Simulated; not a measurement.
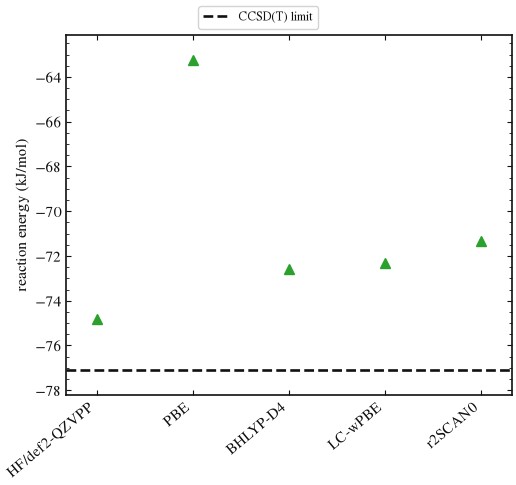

Electronic reaction energy of CH₄AlBrO ([CH3][Al]([OH])[Br]) + CH₃ClF₂Ge ([CH3][Ge]([F])([F])[Cl]) → AlHOBrCl ([OH][Al]([Cl])[Br]) + C₂H₆F₂Ge ([CH3][Ge]([CH3])([F])[F]) (SMILES in brackets) at several levels (functionals in def2-TZVPP unless a basis is named), isolated molecules at PBE0-D4 triple-zeta geometries, minima by their frequencies, no zero-point or thermal terms. The line is frozen-core CCSD(T) at the basis limit (MP2 extrapolated from triple and quadruple zeta, plus CCSD(T) less MP2 in a smaller set). No dispersion term is added to PBE, LC-wPBE and r2SCAN0.

### What range do the values span, the line included?

From −77.1 kJ/mol (CCSD(T) limit) to −63.2 kJ/mol (PBE).

### Give the values.

```tsv
level	kJ/mol	less CCSD(T) limit
HF/def2-QZVPP	−74.8	2.3
PBE	−63.2	13.9
BHLYP-D4	−72.6	4.5
LC-wPBE	−72.3	4.8
r2SCAN0	−71.3	5.8
CCSD(T) limit	−77.1	0.0
```

Caveats: no scalar relativity up to krypton; outer-core shells are correlated without core-valence functions, which makes the correlated values less sure.
